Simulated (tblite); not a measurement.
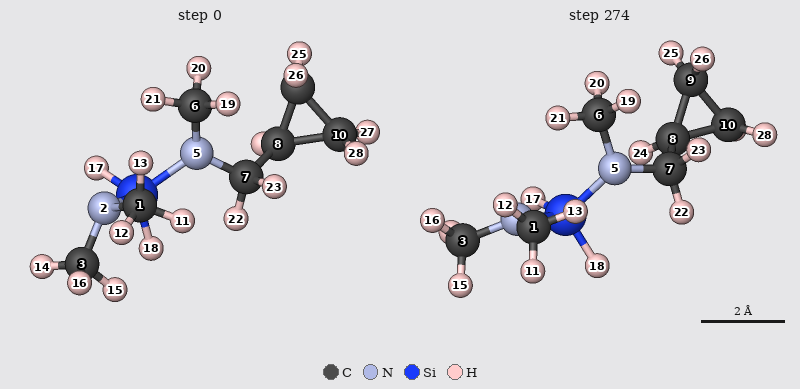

The structure of C7H18N2Si before (left) and after (right) a relaxation, at one scale.

A ball-and-stick model, seen from a free direction.

The calculation used tblite 0.8.0, GFN2-xTB geometry optimisation, gas phase. 

Summarise the run.

Answer. The atom that moves furthest after the best rigid fit is an H atom (2.01 Å). By element the largest moves are H 2.01 Å, N 0.86 Å, Si 0.85 Å, C 0.81 Å. Among the contacts that change: C–H 1.138 → 1.084 Å, C–N 1.399 → 1.442 Å, C–C 1.537 → 1.498 Å, N–Si 1.756 → 1.719 Å. Among the angles between lasting bonds that change: C–N–Si 108.4° → 120.8°, N–Si–N 115.7° → 105.9°, C–N–C 123.0° → 113.3°. Among other motions, torsion angles change about C–C by about 35°. Over 274 geometry steps the energy falls by 148.6 kJ/mol. Cost: 3.3 s on 1 thread of Arm Neoverse V1 (shared host).
